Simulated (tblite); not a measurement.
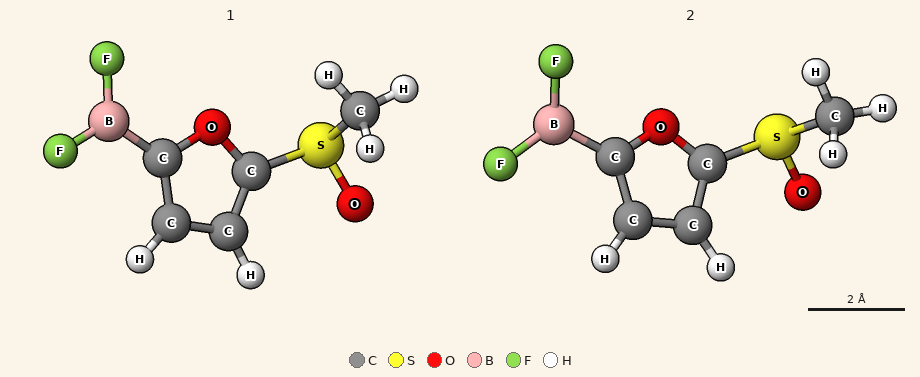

Two geometries of C5H5BF2O2S, drawn at one scale. One is the start of a relaxation, the other its converged end. A ball-and-stick model, seen at a tilt.

Level of theory: GFN2-xTB geometry optimisation, gas phase in tblite. 

Q: Which geometry has the lower energy?

A: Structure 1 is the relaxed one. The atom that moves furthest after the best rigid fit is an F atom (0.61 Å). By element the largest moves are F 0.61 Å, H 0.59 Å, O 0.54 Å, B 0.39 Å, C 0.34 Å, S 0.23 Å. Among the contacts that change: B–F 1.459 → 1.317 Å, O–S 1.530 → 1.458 Å, C–O 1.301 → 1.364 Å, C–H 1.132 → 1.084 Å. Among the angles between lasting bonds that change: C–S–C 106.0° → 93.4°, H–C–H 104.8° → 111.5°, C–O–C 113.5° → 107.7°. Among other motions, torsion angles change about C–S by about 30°, B–C by about 25°, C–S by about 20°. The energy falls by 140.8 kJ/mol in 118 geometry steps. Cost: 1.7 s on 1 thread of Arm Neoverse N1 (shared host).
